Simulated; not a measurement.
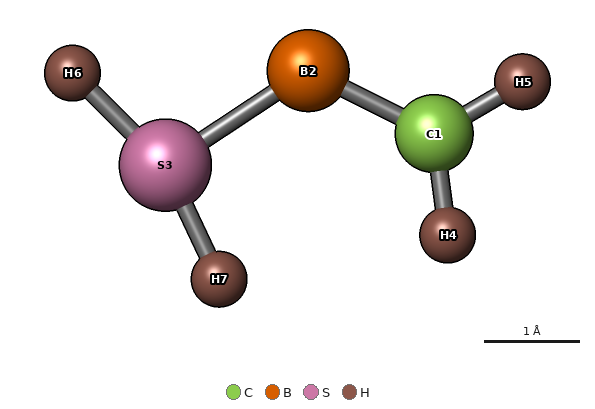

Figure 1. The starting structure (ball-and-stick view, seen on its broad side; atoms are numbered from 1 in the order of the input).

# Geometry relaxation, with input and output: CH₄BS

- system: CH₄BS, multiplicity 2
- method: UKS PBE0/cc-pVDZ

It belongs to a series of runs on one base structure; here: end point B relaxed. Figures and captions count atoms from 1; the log counts them from 0 in places.

### Input file
```yaml
crystal:
  periodic: [false, false, false]
  atoms:
    - { symbol: C, position_ang: [-0.68014, 0.41664, -0.56503] }
    - { symbol: B, position_ang: [0.11999, 0.27118, 0.6778] }
    - { symbol: S, position_ang: [1.36125, -1.03051, 0.79831] }
    - { symbol: H, position_ang: [-0.57577, -0.21849, -1.43318] }
    - { symbol: H, position_ang: [-1.43539, 1.17601, -0.68997] }
    - { symbol: H, position_ang: [1.8598, -0.82445, 2.0685] }
    - { symbol: H, position_ang: [1.19542, -1.56706, -0.40951] }
magnetization:
  spin_polarized: true
  initial_magnetization: 1
basis:
  gaussian: { orbitals: cc-pVDZ }
hamiltonian:
  xc: pbe0
relax:
  f_tol: 0.02
  max_steps: 50
output:
  orbitals: {}
```

Hardware: 2 threads of AMD EPYC (Zen 5), 24 GiB of memory available, shared host.

Launch command:
```bash
dft run input.yaml --threads 2 --pin off --max-ram 3072MiB --backend cpu --events-out ev --progress --plain --runs-dir out
```

### Log
```
The last accepted step is kept in [file] (removed where the run ends without a failure and the disk answers)
Engine: dft, x86_64-unknown-linux-gnu
Functional definition: PBE0
  parameter a = 0.25
  parameter kappa = 0.804
  parameter beta = 0.06672455060314922
  exchange = (1 - a)*pbe_x(kappa = kappa, mu = beta*pi^2/3) + a*exact_x
  correlation = pbe_c(beta = beta)
723 factors; integrals over basis functions are off by at most 3.5e-4 eV
mean field evaluation 1: about -12592.5504 eV, gradient 3.9e1 eV
mean field evaluation 2: about -12555.1863 eV, gradient 7.4e1 eV
mean field evaluation 4: about -12601.2468 eV, gradient 7.0e0 eV
mean field evaluation 8: about -12601.6283 eV, gradient 5.1e-1 eV
mean field evaluation 16: about -12601.6686 eV, gradient 1.7e-3 eV
mean field evaluation 32: about -12601.7544 eV, gradient 2.5e-5 eV
mean field evaluation 64: about -12601.7077 eV, gradient 2.1e0 eV
mean field -12601.75443201 eV, -463.1059336004 hartree, gradient 1.3e-5 eV, S^2 1.331821; 7 other end points of the search recorded, 0 dependent functions left out
the calculation of the forces begins
reference -12601.75445542 eV, -463.1059344608 hartree; 16, 15 occupied and 50, 51 virtual orbitals, 723 factors
relax step   1: F+E_penalty+E_count = -12601.75443201 eV  Δ(F+E_penalty+E_count) = +0.000e0 eV  max|allowed force component| = 2.225e0 eV/Å  Δτ_max = 0.0000 Å  (266 SCF iters, accepted)
these checks for a lower state are left out or cut short: starts, cluster_reference, orbital_swaps, neighbouring_geometries, increment
723 factors; integrals over basis functions are off by at most 6.0e-4 eV
mean field evaluation 96: about -12602.5346 eV, gradient 6.8e-3 eV
mean field -12602.53462869 eV, -463.1346052997 hartree, gradient 2.4e-5 eV, S^2 1.044577; 1 other end points of the search recorded, 0 dependent functions left out
[... from here on the field's lines of each further geometry are left out, up to the last ...]
relax step   2: F+E_penalty+E_count = -12602.53462869 eV  Δ(F+E_penalty+E_count) = -7.802e-1 eV  max|allowed force component| = 2.516e0 eV/Å  Δτ_max = 0.1949 Å  (77 SCF iters, accepted)
relax step   3: F+E_penalty+E_count = -12603.06164344 eV  Δ(F+E_penalty+E_count) = -5.270e-1 eV  max|allowed force component| = 2.030e0 eV/Å  Δτ_max = 0.1955 Å  (53 SCF iters, accepted)
relax step   4: F+E_penalty+E_count = -12603.57722289 eV  Δ(F+E_penalty+E_count) = -5.156e-1 eV  max|allowed force component| = 2.518e0 eV/Å  Δτ_max = 0.1931 Å  (44 SCF iters, accepted)
relax step   5: F+E_penalty+E_count = -12604.02699764 eV  Δ(F+E_penalty+E_count) = -4.498e-1 eV  max|allowed force component| = 1.562e0 eV/Å  Δτ_max = 0.1987 Å  (37 SCF iters, accepted)
relax step   6: F+E_penalty+E_count = -12603.93897381 eV  Δ(F+E_penalty+E_count) = +8.802e-2 eV  max|allowed force component| = 2.206e0 eV/Å  Δτ_max = 0.1912 Å  (39 SCF iters, rejected (line search))
relax step   7: F+E_penalty+E_count = -12604.16666897 eV  Δ(F+E_penalty+E_count) = -1.397e-1 eV  max|allowed force component| = 5.658e-1 eV/Å  Δτ_max = 0.0919 Å  (38 SCF iters, accepted)
relax step   8: F+E_penalty+E_count = -12604.18955540 eV  Δ(F+E_penalty+E_count) = -2.289e-2 eV  max|allowed force component| = 1.554e-1 eV/Å  Δτ_max = 0.1000 Å  (40 SCF iters, accepted)
relax step   9: F+E_penalty+E_count = -12604.19256148 eV  Δ(F+E_penalty+E_count) = -3.006e-3 eV  max|allowed force component| = 1.187e-1 eV/Å  Δτ_max = 0.0979 Å  (38 SCF iters, accepted)
relax step  10: F+E_penalty+E_count = -12604.19368665 eV  Δ(F+E_penalty+E_count) = -1.125e-3 eV  max|allowed force component| = 6.597e-2 eV/Å  Δτ_max = 0.0411 Å  (40 SCF iters, accepted)
relax step  11: F+E_penalty+E_count = -12604.19412066 eV  Δ(F+E_penalty+E_count) = -4.340e-4 eV  max|allowed force component| = 6.400e-2 eV/Å  Δτ_max = 0.0180 Å  (42 SCF iters, accepted)
relax step  12: F+E_penalty+E_count = -12604.19441954 eV  Δ(F+E_penalty+E_count) = -2.989e-4 eV  max|allowed force component| = 2.397e-2 eV/Å  Δτ_max = 0.0083 Å  (32 SCF iters, accepted)
the calculation of the forces begins
reference -12604.19446986 eV, -463.1956033374 hartree; 16, 15 occupied and 50, 51 virtual orbitals, 723 factors
relax step  13: F+E_penalty+E_count = -12604.19444772 eV  Δ(F+E_penalty+E_count) = -2.818e-5 eV  max|allowed force component| = 1.552e-2 eV/Å  Δτ_max = 0.0035 Å  (32 SCF iters, accepted)
723 factors; integrals over basis functions are off by at most 4.7e-4 eV
mean field evaluation 192: about -12604.1605 eV, gradient 1.5e-1 eV
```

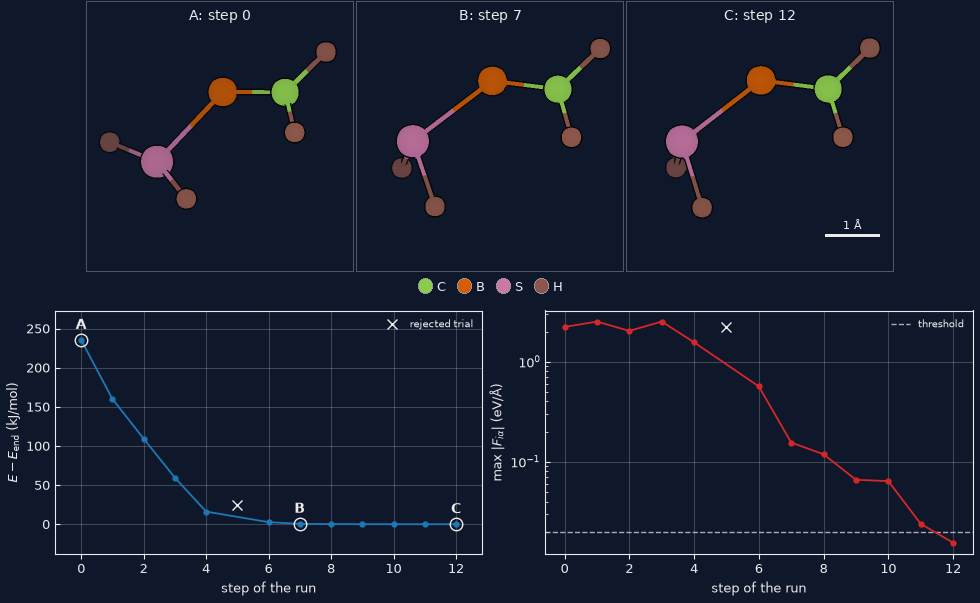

Figure 2. Frames of the relaxation (ball-and-stick view, seen at a tilt) above the curves, on which the letters mark them (the first geometry is step 0 here and step 1 in the log).

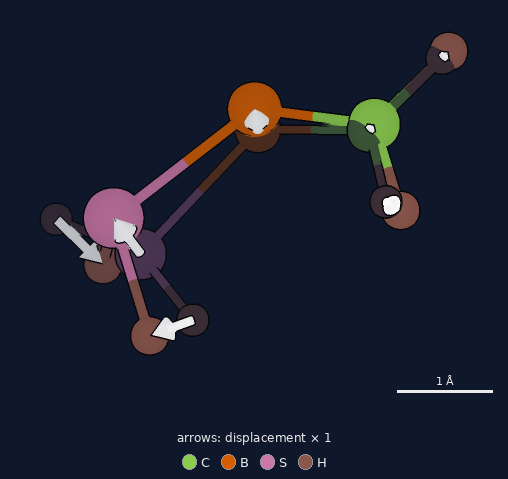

Figure 3. Start (faint) and end (solid) with the displacements as white arrows, at true length (ball-and-stick view, seen at a tilt). The two geometries are laid on each other by the best rigid fit. The energy falls by 235.4 kJ/mol in 12 geometry steps. The largest force component goes from 2.2 to 0.016 eV/Å. The line search rejected the trial step at point 5 (counted from 0) and went back. The largest move after the best rigid fit is that of H6, 0.69 Å. By element the largest moves are H 0.69 Å, S 0.55 Å, B 0.34 Å, C 0.09 Å. Distances before and after: B2–S3 1.803 → 1.880 Å, C1–B2 1.485 → 1.416 Å, S3–H7 1.332 → 1.389 Å, C1–H4 1.081 → 1.098 Å. Among the angles that change: H6–S3–H7 160.0° → 91.9°, B2–S3–H7 98.3° → 110.7°, C1–B2–S3 119.8° → 127.2°. (Atoms are counted from 1 in the order of the input.)

```
mean field -12604.19444772 eV, -463.1956025240 hartree, gradient 1.9e-5 eV, S^2 0.765851; 1 other end points of the search recorded, 0 dependent functions left out
the calculation of the forces begins
reference -12604.19446986 eV, -463.1956033374 hartree; 16, 15 occupied and 50, 51 virtual orbitals, 723 factors
Total energy: -12604.19446986 eV, -463.1956033374 hartree
Atom 0 at    -0.749054     0.471836    -0.545157 Å, force     0.004199     0.013191     0.014432 eV/Å
Atom 1 at     0.229756     0.523658     0.477005 Å, force     0.003126     0.001428    -0.002332 eV/Å
Atom 2 at     1.709714    -0.615141     0.691925 Å, force    -0.010557     0.007587     0.003710 eV/Å
Atom 3 at    -0.796791    -0.344286    -1.278711 Å, force    -0.004317    -0.013950    -0.015523 eV/Å
Atom 4 at    -1.521202     1.237448    -0.671560 Å, force     0.002289    -0.001548     0.001656 eV/Å
Atom 5 at     1.414447    -1.282872     1.842729 Å, force     0.003049    -0.001236     0.003269 eV/Å
Atom 6 at     1.558290    -1.767322    -0.069309 Å, force     0.002211    -0.005473    -0.005213 eV/Å
Dipole moment:     0.514368    -0.698575     0.197352 e Å
```

### Trajectory as extended XYZ (Å, eV, eV/Å), 13 frames, from step=1 to step=13
```
7
Properties=species:S:1:pos:R:3:forces:R:3 step=1 energy=-12601.75443
C    -0.6801    0.4166   -0.5650    0.5864   0.2818   1.3590
B     0.1200    0.2712    0.6778   -1.0432   0.1118  -0.7548
S     1.3613   -1.0305    0.7983    0.4932   2.0963   0.7366
H    -0.5758   -0.2185   -1.4332   -0.0773  -0.7742  -0.3399
H    -1.4354    1.1760   -0.6900   -0.2345   0.6562  -0.1380
H     1.8598   -0.8245    2.0685    0.2985  -0.5409   1.3616
H     1.1954   -1.5671   -0.4095   -0.0231  -1.8310  -2.2245
7
Properties=species:S:1:pos:R:3:forces:R:3 step=2 energy=-12602.53463
C    -0.6902    0.4343   -0.5606    0.3640  -0.0150   1.0975
B     0.0664    0.2596    0.6837   -0.5598   0.0635  -0.8984
S     1.4820   -0.8928    0.7316    0.7921   2.5163   0.1282
H    -0.6112   -0.2573   -1.4092   -0.1423  -0.3408   0.0832
H    -1.4243    1.2253   -0.7073    0.0271   0.2964  -0.1360
H     1.8186   -0.8893    2.1302   -0.5050  -1.1566  -0.1579
H     1.2039   -1.6565   -0.4214    0.0239  -1.3638  -0.1165
7
Properties=species:S:1:pos:R:3:forces:R:3 step=3 energy=-12603.06164
C    -0.7082    0.4366   -0.5473    0.2174  -0.1755   0.4883
B     0.0435    0.2780    0.6767    0.0140   0.2878  -0.7403
S     1.5928   -0.7459    0.6653   -0.2064   0.8123   0.6395
H    -0.6248   -0.2822   -1.3888   -0.1228   0.0489   0.2747
H    -1.4234    1.2501   -0.7186    0.0489  -0.0555  -0.0318
H     1.7616   -0.9778    2.1537   -0.4893  -0.8618  -2.0300
H     1.2036   -1.7354   -0.3940    0.5382  -0.0562   1.3996
7
Properties=species:S:1:pos:R:3:forces:R:3 step=4 energy=-12603.57722
C    -0.7291    0.4510   -0.5460    0.1368  -0.1173   0.2364
B     0.0532    0.3662    0.6526    0.0245   0.2575  -0.7107
S     1.6278   -0.6161    0.6339   -0.4393  -1.3517   1.2204
H    -0.6569   -0.3058   -1.3557   -0.0678   0.2003   0.2583
H    -1.4461    1.2579   -0.7400   -0.0445  -0.1269   0.0150
H     1.7099   -1.1396    2.0618   -0.2063   0.1373  -2.5182
H     1.2865   -1.7902   -0.2596    0.5967   1.0008   1.4987
7
Properties=species:S:1:pos:R:3:forces:R:3 step=5 energy=-12604.02700
C    -0.7108    0.4828   -0.5649   -0.7176   0.0752  -0.2748
B     0.1631    0.4876    0.5399    0.1700   0.0256   0.3008
S     1.6568   -0.6077    0.6479    0.0647  -1.4586   0.7567
H    -0.6543   -0.2679   -1.3708   -0.0294   0.0606   0.0941
H    -1.5648    1.1763   -0.6584    0.3238  -0.0967  -0.0764
H     1.6089   -1.2365    1.9506   -0.1365   0.5469  -1.5616
H     1.3463   -1.8112   -0.0974    0.3249   0.8469   0.7612
7
Properties=species:S:1:pos:R:3:forces:R:3 step=6 energy=-12603.93897 accepted=F
C    -0.8425    0.3727   -0.4809    0.8742   2.2063   0.2402
B     0.2253    0.5127    0.5195   -1.6211  -0.2281  -1.2783
S     1.7192   -0.5993    0.6655    0.0788  -0.2014   0.4475
H    -0.7378   -0.2864   -1.3583   -0.1572  -0.2393   0.2619
H    -1.5092    1.2913   -0.7226    0.7565  -1.5900   0.6421
H     1.4929   -1.2911    1.8237    0.1041   0.2110   0.1413
H     1.4973   -1.7766    0.0001   -0.0353  -0.1585  -0.4546
7
Properties=species:S:1:pos:R:3:forces:R:3 step=7 energy=-12604.16667
C    -0.7444    0.4569   -0.5477   -0.3767   0.5658  -0.0226
B     0.1747    0.4837    0.5357   -0.2198   0.0885  -0.0979
S     1.6786   -0.6179    0.6651    0.1372  -0.2446   0.1498
H    -0.7032   -0.2926   -1.3517   -0.0624  -0.0183   0.0498
H    -1.5401    1.2301   -0.6845    0.5202  -0.5403   0.1022
H     1.5625   -1.2570    1.8779   -0.0748   0.0963  -0.2600
H     1.4171   -1.7799   -0.0478    0.0762   0.0524   0.0786
7
Properties=species:S:1:pos:R:3:forces:R:3 step=8 energy=-12604.18956
C    -0.7413    0.4710   -0.5497   -0.1554   0.0955  -0.0112
B     0.1928    0.5090    0.5163    0.0024   0.0409  -0.0241
S     1.6918   -0.6139    0.6854    0.0202  -0.0042   0.0393
H    -0.7675   -0.3405   -1.2919    0.0095   0.0236   0.0127
H    -1.5147    1.2400   -0.6991    0.1468  -0.1448   0.0445
H     1.4908   -1.2867    1.8575   -0.0445   0.0264  -0.0610
H     1.4932   -1.7557   -0.0716    0.0211  -0.0374  -0.0002
7
Properties=species:S:1:pos:R:3:forces:R:3 step=9 energy=-12604.19256
C    -0.7377    0.4665   -0.5361   -0.0646   0.0687  -0.0213
B     0.2476    0.5592    0.4780   -0.0544  -0.0556   0.0070
S     1.7020   -0.6128    0.6975    0.1187   0.0402   0.0082
H    -0.7809   -0.3719   -1.2460   -0.0053   0.0018   0.0114
H    -1.5183    1.2219   -0.6853    0.0564  -0.0320  -0.0004
H     1.3973   -1.3025    1.8331   -0.0256   0.0046   0.0064
H     1.5352   -1.7371   -0.0942   -0.0252  -0.0278  -0.0113
7
Properties=species:S:1:pos:R:3:forces:R:3 step=10 energy=-12604.19369
C    -0.7433    0.4692   -0.5424   -0.0410   0.0473   0.0021
B     0.2392    0.5374    0.4755   -0.0276  -0.0555  -0.0337
S     1.7081   -0.6172    0.6916    0.0660   0.0468   0.0158
H    -0.7928   -0.3468   -1.2763    0.0181  -0.0241   0.0112
H    -1.5237    1.2268   -0.6671    0.0099   0.0184  -0.0033
H     1.4031   -1.2823    1.8403   -0.0017  -0.0227   0.0131
H     1.5546   -1.7637   -0.0748   -0.0236  -0.0101  -0.0052
7
Properties=species:S:1:pos:R:3:forces:R:3 step=11 energy=-12604.19412
C    -0.7498    0.4671   -0.5407   -0.0113   0.0197  -0.0640
B     0.2286    0.5271    0.4802    0.0450  -0.0195   0.0275
S     1.7095   -0.6139    0.6934   -0.0308  -0.0137   0.0084
H    -0.7987   -0.3478   -1.2764    0.0087  -0.0146   0.0144
H    -1.5144    1.2377   -0.6778   -0.0252   0.0091   0.0174
H     1.4157   -1.2857    1.8436    0.0088   0.0053  -0.0232
H     1.5542   -1.7612   -0.0754    0.0046   0.0137   0.0195
7
Properties=species:S:1:pos:R:3:forces:R:3 step=12 energy=-12604.19442
C    -0.7488    0.4709   -0.5457   -0.0124   0.0085  -0.0058
B     0.2292    0.5254    0.4768    0.0240  -0.0167   0.0062
S     1.7097   -0.6155    0.6932   -0.0148   0.0195   0.0033
H    -0.7996   -0.3464   -1.2789    0.0006   0.0064   0.0049
H    -1.5192    1.2387   -0.6715    0.0029  -0.0096  -0.0040
H     1.4144   -1.2842    1.8438    0.0009  -0.0011  -0.0049
H     1.5596   -1.7655   -0.0708   -0.0012  -0.0070   0.0003
7
Properties=species:S:1:pos:R:3:forces:R:3 step=13 energy=-12604.19445
C    -0.7491    0.4718   -0.5452    0.0042   0.0132   0.0144
B     0.2298    0.5237    0.4770    0.0031   0.0014  -0.0023
S     1.7097   -0.6151    0.6919   -0.0106   0.0076   0.0037
H    -0.7968   -0.3443   -1.2787   -0.0043  -0.0140  -0.0155
H    -1.5212    1.2374   -0.6716    0.0023  -0.0015   0.0017
H     1.4144   -1.2829    1.8427    0.0030  -0.0012   0.0033
H     1.5583   -1.7673   -0.0693    0.0022  -0.0055  -0.0052
```

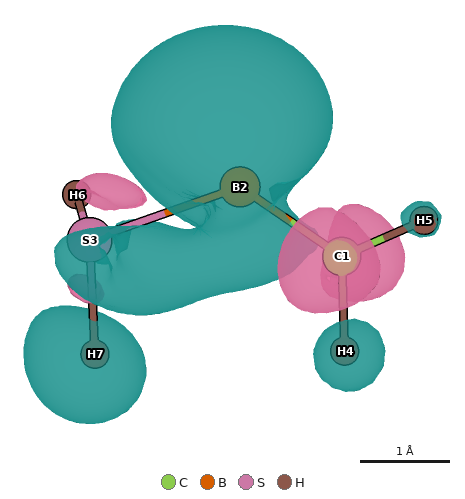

Figure 4. Isosurfaces of the spin density (α minus β) at +0.02 (teal) and −0.02 e/Å³ (pink), seen at a tilt. The unpaired spin (1 electron) lies mostly on B2 (about 0.7), S3 (about 0.2) and H7 (about 0.1), in electrons by Hirshfeld's partition.

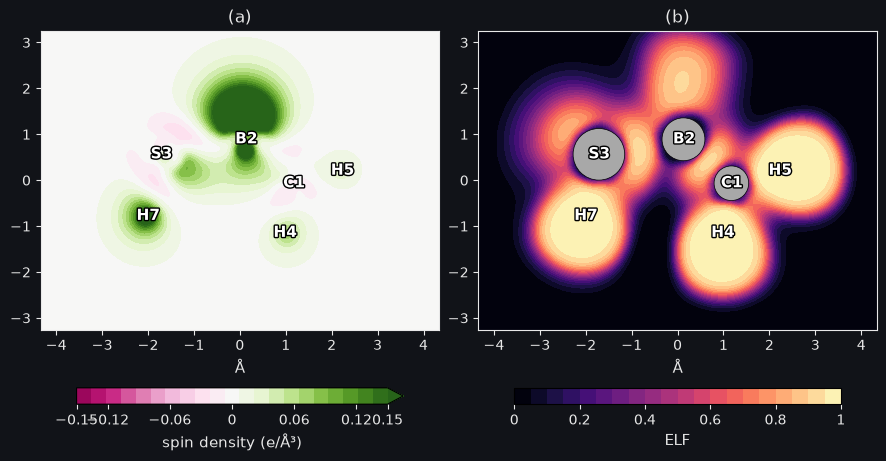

Figure 5. (a) spin density; (b) electron localisation function on the plane of atoms H4, C1 and H5. Grey discs, where drawn, cover atomic cores. The plane passes through C, B, S and H nuclei. C–B (1.42 Å): the ELF peaks at about 0.90 between the atoms (localised, shared-pair bonding). B–S (1.88 Å): the ELF peaks at about 0.90 between the atoms (localised, shared-pair bonding). S–H (1.39 Å): the ELF climbs to about 1 towards the hydrogen. The unpaired spin (1 electron) lies mostly on B2 (about 0.7), S3 (about 0.2) and H7 (about 0.1), in electrons by Hirshfeld's partition.

### Summary

```csv
quantity,value
outcome,converged
total energy,−12604.1945 eV
mean-field energy,−12604.1945 eV
⟨S²⟩,0.766
largest force (length of the vector) at the end,0.021 eV/Å
wall time,11 s (CPU time 21 s)
peak memory,0.18 GiB
```
